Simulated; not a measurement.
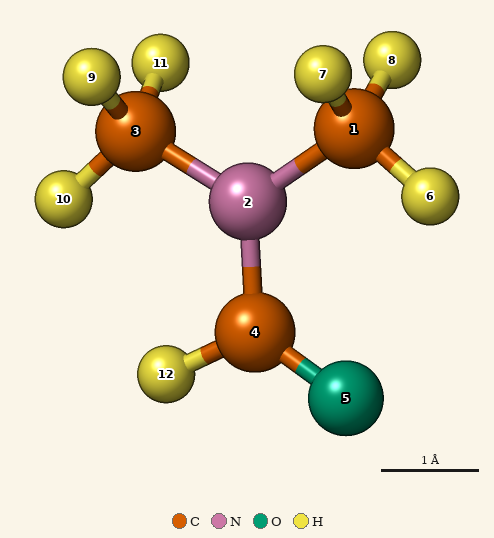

The input geometry (ball-and-stick view, seen at a tilt; atoms are numbered from 1 in the order of the input). Bond lengths as drawn: C–H 1.09 to 1.11 Å, C–N 1.35 to 1.44 Å and C–O 1.21 Å.

Single-point calculation of C$_{3}$H$_{7}$NO

System: C$_{3}$H$_{7}$NO, SMILES CN(C)C=O.
Method: HF/STO-3G, RHF.

The geometry comes from this level: PBE0-D4/def2-TZVP.

## Input
```yaml
crystal:
  periodic: [false, false, false]
  atoms:
    - {symbol: C, position_ang: [-1.241570, -0.325000, 0.464820]}
    - {symbol: "N", position_ang: [0.012870, 0.145170, -0.061240]}
    - {symbol: C, position_ang: [1.140280, -0.742280, -0.008870]}
    - {symbol: C, position_ang: [0.110330, 1.387660, -0.586990]}
    - {symbol: O, position_ang: [-0.789600, 2.192680, -0.668500]}
    - {symbol: H, position_ang: [-1.979020, 0.466830, 0.346660]}
    - {symbol: H, position_ang: [-1.146260, -0.577460, 1.525860]}
    - {symbol: H, position_ang: [-1.577290, -1.217370, -0.073320]}
    - {symbol: H, position_ang: [1.375440, -1.021620, 1.023860]}
    - {symbol: H, position_ang: [2.013580, -0.250280, -0.439540]}
    - {symbol: H, position_ang: [0.947230, -1.660410, -0.574230]}
    - {symbol: H, position_ang: [1.134020, 1.602090, -0.948530]}
basis:
  gaussian:
    orbitals: STO-3G
hamiltonian:
  xc: hf
accuracy: high
output:
  orbitals: {seedname: orbitals}
```

Launched with:
```bash
dft run in.yaml --threads 1 --pin off --max-ram 3480MiB --events-out events.jsonl --progress --plain --runs-dir runs
```

## What the program printed
```
Functional definition: HF
  name "HF"
  exchange = exact_x
  correlation = 0
688 factors; integrals over basis functions are off by at most 5.0e-9 eV
mean field evaluation 1: about -6630.7146 eV, gradient 3.5e1 eV
mean field evaluation 2: about -6631.0112 eV, gradient 3.5e1 eV
mean field evaluation 4: about -6635.2767 eV, gradient 2.8e0 eV
mean field evaluation 8: about -6635.3424 eV, gradient 3.6e-2 eV
mean field -6635.33732554 eV, -243.8441491203 hartree, gradient 2.3e-8 eV, S^2 0.000000; 0 other end points of the search recorded, 0 dependent functions left out
reference -6635.33732554 eV, -243.8441491203 hartree; 20, 20 occupied and 12, 12 virtual orbitals, 688 factors
Total energy: -6635.33732554 eV, -243.8441491203 hartree
```

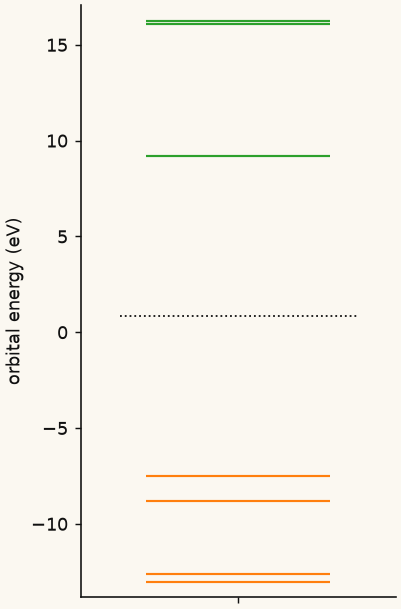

Orbital energies near the frontier; the dotted line parts filled from empty levels, and levels within 0.02 eV of each other stand side by side. Highest filled −7.49 eV, lowest empty 9.20 eV, 16.69 eV apart.

## Key numbers

```tsv
quantity	value
outcome	converged
total energy	−243.844149 hartree
basis functions	32
SCF solution under orbital rotations	stable
HOMO	−7.49 eV
LUMO	9.20 eV
hardware	1 thread of AMD EPYC (Zen 5), 16 GiB of memory available, shared host
peak memory	0.091 GiB
```

The run behind this (12 atoms in its input) took 0.18 s on one thread of AMD EPYC 9R45 (Zen 5). The machine was shared, so the time is rough. The program was a development build.
